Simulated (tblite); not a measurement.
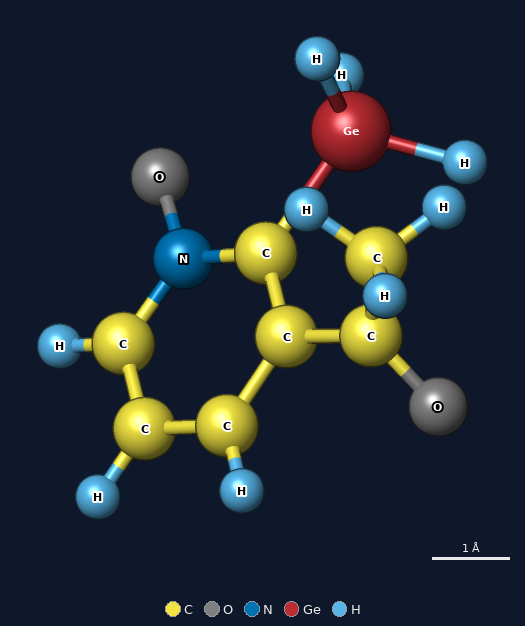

Fig. 1: The input geometry (ball-and-stick view, seen at a tilt). Sticks mark near contacts. Bond lengths as drawn: C–C 1.39 to 1.48 Å, C–Ge 1.94 Å, C–H 1.07 to 1.11 Å, C–N 1.36 to 1.38 Å, C–O 1.28 Å, Ge–H 1.55 to 1.56 Å and N–O 1.37 Å.

## Geometry relaxation of C₇H₉GeNO₂

C₇H₉GeNO₂, SMILES CC(=O)c1ccc[n+]([O-])[c]1[GeH3], computed with GFN2-xTB geometry optimisation, gas phase (tblite 0.8.0).

**Input file**
```
{"job": {"xc": "GFN2-xTB", "basis": "xTB", "kind": "relax"}, "charge": 0, "multiplicity": 1}
C     -2.089700    -1.536800    -0.062300
C     -0.820700    -1.431800     0.694900
O     -0.661500    -2.134900     1.749000
C      0.303500    -0.588800     0.223700
C      1.540500    -1.211600     0.005400
C      2.610600    -0.465200    -0.481400
C      2.450900     0.900700    -0.718900
N      1.261800     1.506000    -0.463000
O      1.150200     2.849800    -0.702500
C      0.180700     0.796900     0.020500
Ge    -1.461700     1.743600     0.424500
H     -2.021100    -1.015300    -1.036700
H     -2.340100    -2.599900    -0.243900
H     -2.918900    -1.084500     0.526300
H      1.666400    -2.263700     0.169200
H      3.565900    -0.939300    -0.658300
H      3.284700     1.480800    -1.088900
H     -2.443500     1.608400    -0.764300
H     -2.101300     1.149600     1.709500
H     -1.161800     3.246600     0.694100
```

The first line tells a small driver script what to run in tblite; the rest is the geometry in Å.

Run as:
```bash
OMP_NUM_THREADS=1 python <driver script> task.json out
```

**Log**
```
step      E/eV     max force
  0    -883.25450    4.647
  1    -883.63242    4.847
  2    -883.78774    1.621
  3    -883.83286    0.768
  4    -883.87100    0.511
  5    -883.89459    0.407
  6    -883.91382    0.300
  7    -883.92563    0.225
  8    -883.93620    0.302
  9    -883.94463    0.292
 10    -883.95140    0.259
 11    -883.95653    0.169
 12    -883.96101    0.142
 13    -883.96504    0.154
 14    -883.96869    0.156
 15    -883.97247    0.173
 16    -883.97674    0.212
 17    -883.98102    0.167
 18    -883.98443    0.123
 19    -883.98686    0.127
 20    -883.98902    0.128
 21    -883.99180    0.163
 22    -883.99568    0.156
 23    -884.00028    0.160
 24    -884.00475    0.155
 25    -884.00902    0.166
 26    -884.01392    0.200
 27    -884.01976    0.196
 28    -884.02507    0.152
 29    -884.02882    0.125
 30    -884.03141    0.123
 31    -884.03419    0.112
 32    -884.03739    0.134
 33    -884.04080    0.141
 34    -884.04422    0.131
 35    -884.04827    0.169
 36    -884.05300    0.169
 37    -884.05814    0.159
 38    -884.06140    0.129
 39    -884.06406    0.119
 40    -884.06679    0.153
 41    -884.07027    0.156
 42    -884.07323    0.115
 43    -884.07534    0.086
 44    -884.07683    0.092
 45    -884.07827    0.084
 46    -884.07959    0.067
 47    -884.08067    0.060
 48    -884.08147    0.075
 49    -884.08228    0.070
 50    -884.08305    0.056
 51    -884.08365    0.051
 52    -884.08407    0.052
 53    -884.08441    0.044
 54    -884.08475    0.037
 55    -884.08475    0.037
 56    -884.08490    0.033
 57    -884.08517    0.050
 58    -884.08529    0.048
 59    -884.08551    0.064
 60    -884.08589    0.070
 61    -884.08613    0.042
 62    -884.08653    0.045
 63    -884.08691    0.064
 64    -884.08728    0.052
 65    -884.08761    0.049
 66    -884.08796    0.045
 67    -884.08834    0.059
 68    -884.08875    0.047
 69    -884.08918    0.048
 70    -884.08963    0.045
 71    -884.09006    0.050
 72    -884.09046    0.051
 73    -884.09082    0.038
 74    -884.09116    0.047
 75    -884.09147    0.047
 76    -884.09170    0.036
 77    -884.09187    0.036
 78    -884.09203    0.033
 79    -884.09224    0.043
 80    -884.09247    0.044
 81    -884.09270    0.039
 82    -884.09291    0.032
 83    -884.09311    0.037
 84    -884.09332    0.047
 85    -884.09354    0.045
 86    -884.09378    0.044
 87    -884.09404    0.038
 88    -884.09432    0.049
 89    -884.09460    0.049
 90    -884.09485    0.039
 91    -884.09502    0.031
 92    -884.09515    0.026
 93    -884.09528    0.025
 94    -884.09543    0.036
 95    -884.09560    0.044
 96    -884.09580    0.038
 97    -884.09601    0.036
 98    -884.09622    0.034
 99    -884.09641    0.034
100    -884.09660    0.043
101    -884.09678    0.041
102    -884.09698    0.030
103    -884.09720    0.033
104    -884.09744    0.035
105    -884.09766    0.035
106    -884.09783    0.029
107    -884.09795    0.031
108    -884.09808    0.028
109    -884.09822    0.032
110    -884.09837    0.030
111    -884.09847    0.029
112    -884.09857    0.026
113    -884.09867    0.031
114    -884.09881    0.037
115    -884.09896    0.039
116    -884.09911    0.031
117    -884.09924    0.028
118    -884.09937    0.026
119    -884.09953    0.041
120    -884.09980    0.063
121    -884.10024    0.077
122    -884.10083    0.070
123    -884.10146    0.055
124    -884.10149    0.092
125    -884.10186    0.102
126    -884.10232    0.036
127    -884.10250    0.030
128    -884.10307    0.081
129    -884.10334    0.047
130    -884.10354    0.046
131    -884.10423    0.052
132    -884.10447    0.049
133    -884.10483    0.049
134    -884.10516    0.042
135    -884.10539    0.039
136    -884.10571    0.038
137    -884.10593    0.037
138    -884.10607    0.028
139    -884.10621    0.029
140    -884.10644    0.036
141    -884.10672    0.035
142    -884.10697    0.036
143    -884.10709    0.033
144    -884.10718    0.026
145    -884.10728    0.027
146    -884.10751    0.035
147    -884.10782    0.050
148    -884.10819    0.055
149    -884.10853    0.046
150    -884.10885    0.061
151    -884.10922    0.062
152    -884.10958    0.058
153    -884.11030    0.041
154    -884.11055    0.040
155    -884.11096    0.053
156    -884.11140    0.052
157    -884.11196    0.067
158    -884.11268    0.068
159    -884.11331    0.058
160    -884.11394    0.048
161    -884.11427    0.048
162    -884.11478    0.058
163    -884.11514    0.061
164    -884.11554    0.045
165    -884.11583    0.052
166    -884.11615    0.052
167    -884.11650    0.057
168    -884.11691    0.051
169    -884.11725    0.039
170    -884.11749    0.082
171    -884.11780    0.044
172    -884.11821    0.043
173    -884.11862    0.053
174    -884.11907    0.058
175    -884.11939    0.036
176    -884.11960    0.036
177    -884.11975    0.030
178    -884.11989    0.030
179    -884.12003    0.037
180    -884.12012    0.020
181    -884.12018    0.018
182    -884.12022    0.017
183    -884.12026    0.016
184    -884.12031    0.016
185    -884.12035    0.011
186    -884.12037    0.008
187    -884.12039    0.008
188    -884.12040    0.009
189    -884.12041    0.009
190    -884.12043    0.011
191    -884.12045    0.012
192    -884.12046    0.010
193    -884.12048    0.009
194    -884.12048    0.007
195    -884.12050    0.010
196    -884.12051    0.009
197    -884.12052    0.008
198    -884.12054    0.007
199    -884.12055    0.010
200    -884.12056    0.009
201    -884.12056    0.006
202    -884.12057    0.007
203    -884.12058    0.008
204    -884.12058    0.009
205    -884.12059    0.008
206    -884.12060    0.005
207    -884.12060    0.006
208    -884.12061    0.006
209    -884.12061    0.005
210    -884.12062    0.003
```

**Trajectory as extended XYZ (Å, eV, eV/Å), 5 of the 12 frames kept, from step=0 to step=210**
```
20
Properties=species:S:1:pos:R:3:forces:R:3 step=0 energy=-883.25450
C    -2.0897   -1.5368   -0.0623   -0.6460   0.3510  -0.7880
C    -0.8207   -1.4318    0.6949    0.5840  -2.5030   3.8720
O    -0.6615   -2.1349    1.7490   -0.3280   2.2770  -3.3170
C     0.3035   -0.5888    0.2237    0.5420   0.6920  -0.3520
C     1.5405   -1.2116    0.0054    0.0900   0.4130  -0.2570
C     2.6106   -0.4652   -0.4814   -0.4940   0.6070   0.1140
C     2.4509    0.9007   -0.7189   -0.4390  -0.7840   0.3970
N     1.2618    1.5060   -0.4630   -0.2400   2.9410  -0.4880
O     1.1502    2.8498   -0.7025   -0.1210  -4.2650   0.8700
C     0.1807    0.7969    0.0205    1.0680  -0.4930  -0.4860
Ge   -1.4617    1.7436    0.4245   -0.5530   1.3970   0.2770
H    -2.0211   -1.0153   -1.0367   -0.0690  -0.2380   0.4600
H    -2.3401   -2.5999   -0.2439    0.1370   0.5570   0.2320
H    -2.9189   -1.0845    0.5263    0.5120  -0.3590  -0.3270
H     1.6664   -2.2637    0.1692   -0.1110  -0.2130   0.1230
H     3.5659   -0.9393   -0.6583   -0.1030   0.1240  -0.0310
H     3.2847    1.4808   -1.0889   -0.3510   0.2410   0.0270
H    -2.4435    1.6084   -0.7643    0.4140   0.0340   0.4980
H    -2.1013    1.1496    1.7095    0.3090   0.1390  -0.6510
H    -1.1618    3.2466    0.6941   -0.2010  -0.9200  -0.1720
20
Properties=species:S:1:pos:R:3:forces:R:3 step=57 energy=-884.08517
C    -2.0180   -1.5464   -0.0345   -0.0100  -0.0060   0.0030
C    -0.7639   -1.5721    0.8023   -0.0290   0.0220  -0.0340
O    -0.6190   -2.3051    1.7467    0.0320  -0.0140   0.0340
C     0.3294   -0.6726    0.3179   -0.0070  -0.0110   0.0030
C     1.5920   -1.2236    0.1017    0.0030   0.0000  -0.0150
C     2.5740   -0.4334   -0.4703    0.0050   0.0120  -0.0090
C     2.2910    0.8732   -0.7989    0.0010   0.0110   0.0070
N     1.0851    1.3992   -0.5293   -0.0100   0.0050   0.0060
O     0.8127    2.6069   -0.8009    0.0090   0.0110  -0.0030
C     0.1016    0.6613    0.0310   -0.0120  -0.0120   0.0000
Ge   -1.3883    1.8989    0.3840    0.0170   0.0310  -0.0060
H    -1.8782   -1.0012   -0.9643    0.0000  -0.0040   0.0150
H    -2.3265   -2.5693   -0.2426    0.0070   0.0030   0.0090
H    -2.8164   -1.0780    0.5391    0.0050  -0.0190   0.0060
H     1.7825   -2.2511    0.3679   -0.0230  -0.0080  -0.0140
H     3.5568   -0.8279   -0.6719    0.0040  -0.0070   0.0050
H     2.9982    1.5386   -1.2692    0.0140   0.0070   0.0130
H    -2.0190    2.3028   -0.8990    0.0090   0.0000  -0.0110
H    -2.4020    1.1574    1.2102   -0.0160   0.0060   0.0000
H    -0.8971    3.0530    1.1771    0.0000  -0.0270  -0.0090
20
Properties=species:S:1:pos:R:3:forces:R:3 step=114 energy=-884.09881
C    -2.0519   -1.5661    0.0672   -0.0010  -0.0030   0.0020
C    -0.7504   -1.5660    0.8233    0.0080   0.0330  -0.0130
O    -0.5419   -2.2728    1.7771   -0.0100  -0.0160   0.0090
C     0.3210   -0.6780    0.2732    0.0160   0.0070  -0.0140
C     1.5761   -1.2376    0.0337    0.0180   0.0040   0.0120
C     2.5735   -0.4411   -0.5012    0.0030   0.0000  -0.0050
C     2.3145    0.8850   -0.7650    0.0060  -0.0050  -0.0030
N     1.1079    1.4100   -0.5005    0.0100   0.0060   0.0110
O     0.8596    2.6338   -0.7211    0.0040  -0.0070  -0.0060
C     0.1031    0.6625    0.0094    0.0000   0.0070  -0.0060
Ge   -1.3889    1.9166    0.2964   -0.0280   0.0150   0.0180
H    -2.0398   -0.8722   -0.7687   -0.0110   0.0010   0.0000
H    -2.2358   -2.5761   -0.2955   -0.0050  -0.0100  -0.0090
H    -2.8631   -1.3156    0.7475   -0.0100  -0.0190   0.0010
H     1.7498   -2.2767    0.2637   -0.0050  -0.0010  -0.0010
H     3.5520   -0.8423   -0.7122   -0.0080   0.0000   0.0080
H     3.0420    1.5673   -1.1771    0.0010  -0.0070  -0.0030
H    -1.8654    2.4110   -1.0208   -0.0050  -0.0050  -0.0040
H    -2.5129    1.1675    0.9582    0.0070   0.0000   0.0110
H    -0.9546    3.0015    1.2092    0.0090   0.0000  -0.0080
20
Properties=species:S:1:pos:R:3:forces:R:3 step=152 energy=-884.10958
C    -2.0489   -1.5748    0.0453    0.0320  -0.0130  -0.0040
C    -0.7835   -1.5134    0.8579   -0.0060   0.0160   0.0100
O    -0.6100   -2.1485    1.8672   -0.0320  -0.0090  -0.0010
C     0.3065   -0.6640    0.2828   -0.0180   0.0040  -0.0130
C     1.5577   -1.2417    0.0670   -0.0190  -0.0060   0.0070
C     2.5675   -0.4651   -0.4726   -0.0220   0.0020  -0.0230
C     2.3152    0.8510   -0.7898    0.0050   0.0110   0.0220
N     1.1097    1.3936   -0.5528   -0.0020  -0.0090  -0.0350
O     0.8620    2.6051   -0.8297    0.0070   0.0100   0.0000
C     0.1023    0.6716   -0.0117    0.0110   0.0100   0.0220
Ge   -1.3739    1.9378    0.3176    0.0040   0.0080  -0.0360
H    -2.2281   -0.6502   -0.4980    0.0120  -0.0180  -0.0060
H    -1.9372   -2.3824   -0.6790    0.0100   0.0010  -0.0020
H    -2.8915   -1.8120    0.6884   -0.0230  -0.0150   0.0120
H     1.7187   -2.2782    0.3166    0.0020  -0.0010   0.0220
H     3.5486   -0.8765   -0.6487   -0.0110   0.0080  -0.0180
H     3.0523    1.5092   -1.2225   -0.0020   0.0240  -0.0040
H    -1.9760    2.3626   -0.9775    0.0460  -0.0250   0.0260
H    -2.4213    1.2090    1.1144   -0.0030   0.0000   0.0070
H    -0.8754    3.0778    1.1220    0.0090   0.0030   0.0140
20
Properties=species:S:1:pos:R:3:forces:R:3 step=210 energy=-884.12062
C    -1.9751   -1.6806   -0.0045   -0.0010  -0.0010  -0.0010
C    -0.8369   -1.4142    0.9428   -0.0010   0.0010   0.0010
O    -0.7880   -1.8258    2.0718   -0.0010   0.0010  -0.0010
C     0.2826   -0.6268    0.3295   -0.0020   0.0010   0.0000
C     1.4990   -1.2484    0.0561   -0.0010  -0.0010  -0.0020
C     2.5063   -0.5030   -0.5333    0.0010   0.0000   0.0010
C     2.2932    0.8254   -0.8264    0.0000   0.0000  -0.0020
N     1.1193    1.4080   -0.5353   -0.0020  -0.0010  -0.0010
O     0.9006    2.6297   -0.7890    0.0000  -0.0010   0.0000
C     0.1123    0.7126    0.0391   -0.0020   0.0010   0.0000
Ge   -1.3494    1.9850    0.3661   -0.0010   0.0010  -0.0030
H    -2.2873   -0.7570   -0.4894    0.0010   0.0020   0.0000
H    -1.6278   -2.3641   -0.7789   -0.0010   0.0000   0.0010
H    -2.8096   -2.1313    0.5257    0.0020  -0.0010   0.0010
H     1.6428   -2.2891    0.2993    0.0020  -0.0020   0.0010
H     3.4598   -0.9495   -0.7658    0.0030   0.0000   0.0000
H     3.0334    1.4610   -1.2874    0.0010   0.0010   0.0020
H    -1.8964    2.4354   -0.9411    0.0010  -0.0010   0.0020
H    -2.4244    1.2417    1.1106    0.0010   0.0000   0.0010
H    -0.8597    3.1016    1.2072   -0.0010   0.0010   0.0020
```

**Summary**

| quantity | value |
| --- | --- |
| outcome | converged |
| total energy | −884.1206 eV |
| hardware | 1 CPU thread, shared host |
| wall time | 1.9 s |
| peak memory | 1 GiB |

Hardware used: one thread of Arm Neoverse V1. The machine was shared with other jobs.
